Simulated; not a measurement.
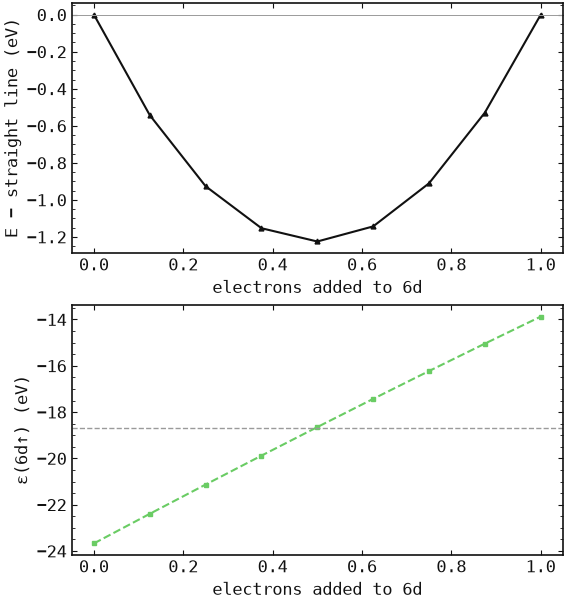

The calculation used the in-house radial solver at this level: scalar-relativistic Kohn-Sham, PBE, spin-polarised, spherical densities, point nucleus. The occupation of the 6d shell is varied from Bh²⁺ ([Rn] 5f14 6d3 7s2 (high spin)) to Bh⁺ ([Rn] 5f14 6d4 7s2 (high spin)), with spherical fractional occupations. The plot shows the total energy less the straight line between the end points, and the eigenvalue of 6d↑ (the dashed line is minus the energy to take the whole electron out).

> Describe the curve.

The curve is convex (below the straight line), with the largest deviation among the points computed, −1.22 eV, at 0.5. The end points differ by 18.7 eV, the energy to take the electron out. The eigenvalue, which is the slope of the energy (Janak's theorem), moves from −23.7 eV at 0 to −13.9 eV at 1; for a straight line it would stay constant, and a parabola would sag by an eighth of this change, scaled to a whole electron, 1.22 eV. Convexity is the mark of the delocalisation error, which puts fractional charges too low; for p, d and f shells the spherical spreading of the fraction adds to it.

Cost: 9 timed runs behind this took 0.41 to 0.56 s of wall time each (median 0.5 s), on one thread (processor not recorded).
